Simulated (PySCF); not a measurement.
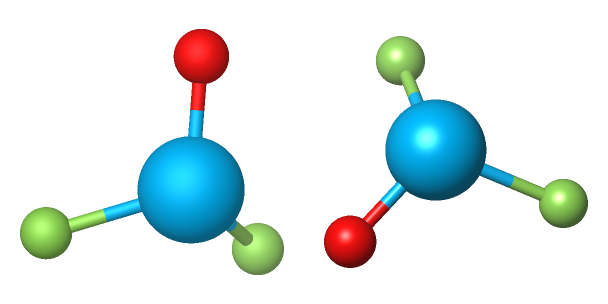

The same structure drawn twice, from different directions. Colours: thorium blue, oxygen red, fluorine green.

The species is neutral and a spin singlet. The geometry was computed by an optimisation with B3LYP/RSC97/def2-SVP with core potentials.

Description:

Formula ThOF₂. The point group is Cs. Coordination: 1 Th trigonal pyramidal.

The parts below concern this one geometry. Atoms keep their numbers from picture to picture.

Shape

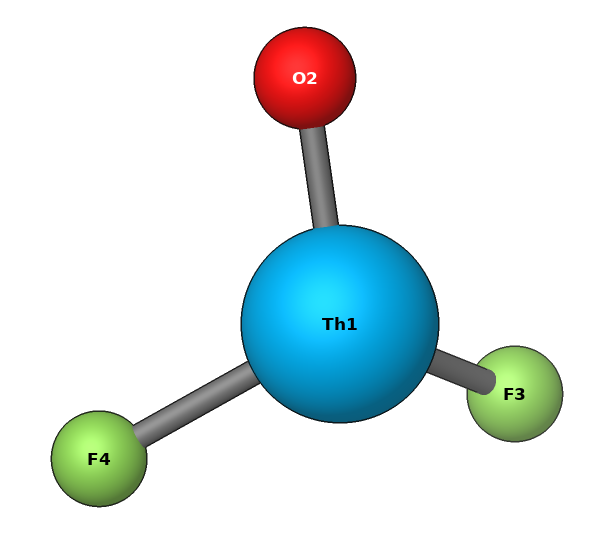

Atoms carry their numbers in the input.

Which atoms are bonded, and how long are the bonds?

```tsv
bond	length (Å)
Th1–O2	1.886
Th1–F3	2.139
Th1–F4	2.139
```

Electronic properties

Properties computed with RKS-based B3LYP, Th Stuttgart RSC 1997 with ECP60, O def2-SVP, F def2-SVP; scalar-relativistic core potentials; density fitting (PySCF 2.14.0).

Give the harmonic zero-point energy at this level.

13.8 kJ/mol.

Give the HOMO energy (Kohn–Sham orbital) at this level.

−7.77 eV.

Estimate the mean static polarisability.

39.4 bohr³.

Give the LUMO energy (Kohn–Sham orbital) at this level.

−2.74 eV.

Charges

The questions are on Mulliken charges. Level of theory: RKS-based B3LYP, Th Stuttgart RSC 1997 with ECP60, O def2-SVP, F def2-SVP; scalar-relativistic core potentials; density fitting (PySCF 2.14.0).

List the Mulliken charges.

```csv
atom,value (e)
Th1,1.22
O2,−0.46
F3,−0.38
F4,−0.38
```

Thermal motion

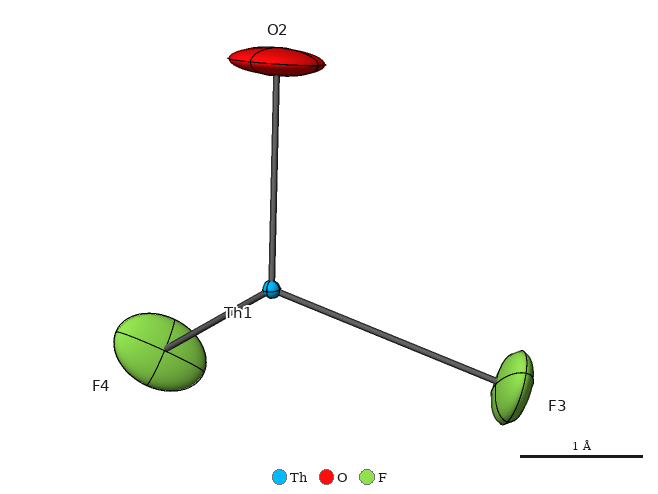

Displacement ellipsoids at the 50 % level, enlarged 2 times, from the internal vibrations of the free molecule (harmonic, no overall translation or rotation; no half-axis is drawn under 0.075 Å). Vibrations computed with RKS-based B3LYP, Th Stuttgart RSC 1997 with ECP60, O def2-SVP, F def2-SVP; scalar-relativistic core potentials; density fitting (PySCF 2.14.0). Temperature: 400 K.

Which atom has the largest mean-square displacement?

O2, with U_eq = 0.0119 Å².

Give the displacement parameters, one line for each set of equivalent atoms.

```csv
atom,U_eq (Å²),rms amplitudes (Å)
Th1,0.00025,"0.011, 0.012, 0.022"
O2,0.0119,"0.037, 0.128, 0.134"
"F3, F4",0.0095,"0.045, 0.096, 0.131"
```

Mulliken values depend strongly on the basis set and can even reverse the polarity of a bond. The search tried a few shapes and spins; others may lie lower.

Run time: the PySCF run behind this (4 atoms in its input) needed 85 s of wall time on 4 threads of Arm Neoverse V2. The host was shared with other jobs, which can slow a run.
